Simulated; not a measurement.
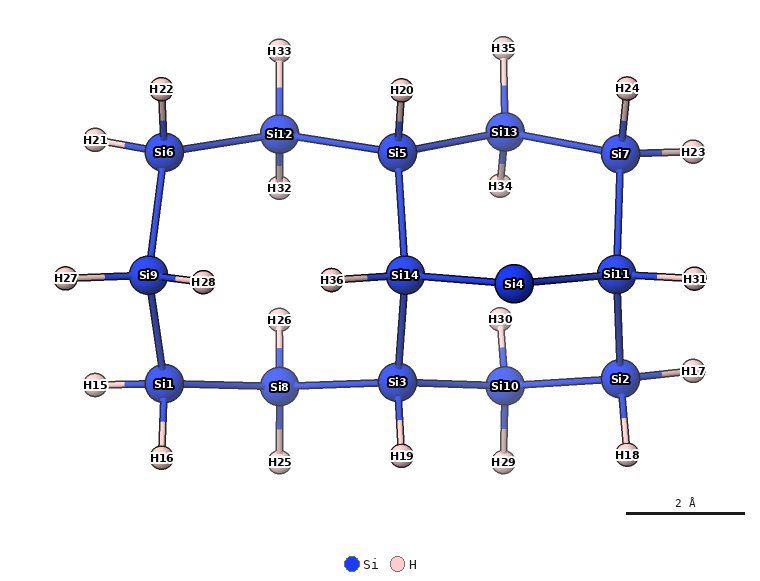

**Figure 1.** The input geometry (ball-and-stick view, seen at a tilt; atoms are numbered from 1 in the order of the input).

# Single-point calculation, with input and output: Si$_{14}$H$_{22}$ (charge −1)

The run: single-point calculation of Si$_{14}$H$_{22}$ (Si14H24 off disc), charge −1, multiplicity 2. Method and program: UKS B97/6-31++G**.

The geometry comes from this level: PBE-D4/def2-SVP.

### Input
```yaml
crystal:
  periodic: [false, false, false]
  atoms:
    - {symbol: Si, position_ang: [-4.106130, 1.303861, 0.176987]}
    - {symbol: Si, position_ang: [1.432466, -4.150609, 0.077152]}
    - {symbol: Si, position_ang: [-1.285753, -1.492247, 0.187414]}
    - {symbol: Si, position_ang: [1.466758, -1.462427, 3.025275]}
    - {symbol: Si, position_ang: [1.491251, 1.287956, 0.188329]}
    - {symbol: Si, position_ang: [-1.309318, 4.104615, 0.177645]}
    - {symbol: Si, position_ang: [4.151975, -1.428049, 0.076283]}
    - {symbol: Si, position_ang: [-2.826092, -0.230435, -1.069179]}
    - {symbol: Si, position_ang: [-2.917732, 2.913664, 1.419635]}
    - {symbol: Si, position_ang: [-0.114524, -2.957453, -1.226258]}
    - {symbol: Si, position_ang: [2.724227, -2.721028, 1.446839]}
    - {symbol: Si, position_ang: [0.227707, 2.827209, -1.067873]}
    - {symbol: Si, position_ang: [2.956798, 0.118178, -1.226202]}
    - {symbol: Si, position_ang: [0.177313, -0.177116, 1.493401]}
    - {symbol: H, position_ang: [-5.009957, 2.037780, -0.784229]}
    - {symbol: H, position_ang: [-4.984001, 0.520641, 1.121920]}
    - {symbol: H, position_ang: [2.353389, -5.003535, -0.761855]}
    - {symbol: H, position_ang: [0.643309, -5.071986, 0.975244]}
    - {symbol: H, position_ang: [-2.073252, -2.349006, 1.153678]}
    - {symbol: H, position_ang: [2.347447, 2.075849, 1.154754]}
    - {symbol: H, position_ang: [-2.044359, 5.006984, -0.784099]}
    - {symbol: H, position_ang: [-0.528062, 4.984055, 1.122737]}
    - {symbol: H, position_ang: [5.004983, -2.348329, -0.763350]}
    - {symbol: H, position_ang: [5.073393, -0.638313, 0.973816]}
    - {symbol: H, position_ang: [-3.779745, -1.202829, -1.723045]}
    - {symbol: H, position_ang: [-2.083929, 0.484745, -2.166668]}
    - {symbol: H, position_ang: [-3.925808, 3.920252, 1.921838]}
    - {symbol: H, position_ang: [-2.275302, 2.271814, 2.619517]}
    - {symbol: H, position_ang: [-1.094158, -3.913776, -1.860482]}
    - {symbol: H, position_ang: [0.569995, -2.185847, -2.322276]}
    - {symbol: H, position_ang: [3.651627, -3.646922, 2.206305]}
    - {symbol: H, position_ang: [-0.485754, 2.084331, -2.166005]}
    - {symbol: H, position_ang: [1.199031, 3.782517, -1.720910]}
    - {symbol: H, position_ang: [2.184944, -0.566853, -2.321731]}
    - {symbol: H, position_ang: [3.911955, 1.098562, -1.861009]}
    - {symbol: H, position_ang: [-0.724692, 0.723746, 2.306431]}
basis:
  gaussian: {orbitals: "6-31++G**", fitting: {mean_field: def2-universal-jkfit}, point_charges: [{charge: 0.50, position_ang: [7.718, -0.030, 0.535]}]}
total_charge: -1
magnetization: {spin_polarized: true, initial_magnetization: 1}
hamiltonian: {xc: {name: B97}}
kpoints: {mp_grid: {grid: [2, 2, 2]}}
output: {forces: true}
```

Launched with:
```bash
dft run in.yaml --threads 2 --pin off --events-out ev --progress --plain --max-ram 22528MiB --backend cuda --devices 0, --max-vram 18GiB
```

### The program's output
```
Error: invalid value for `basis.gaussian`: such a run doesn't read kpoints; remove what it names
```

### Outcome

- outcome: refused by the program
- hardware: 2 CPU threads, shared host

### What went wrong

A setting was made wrong on purpose: key. The program refused the input: “invalid value for `basis.gaussian`: such a run doesn't read kpoints; remove what it names”

The run behind this (36 atoms in its input) lasted 0.05 s of wall time on one NVIDIA H100 GPU, with 2 threads of AMD EPYC 7R13. The machine and GPU were shared, so the time is rough. The program was a development build.
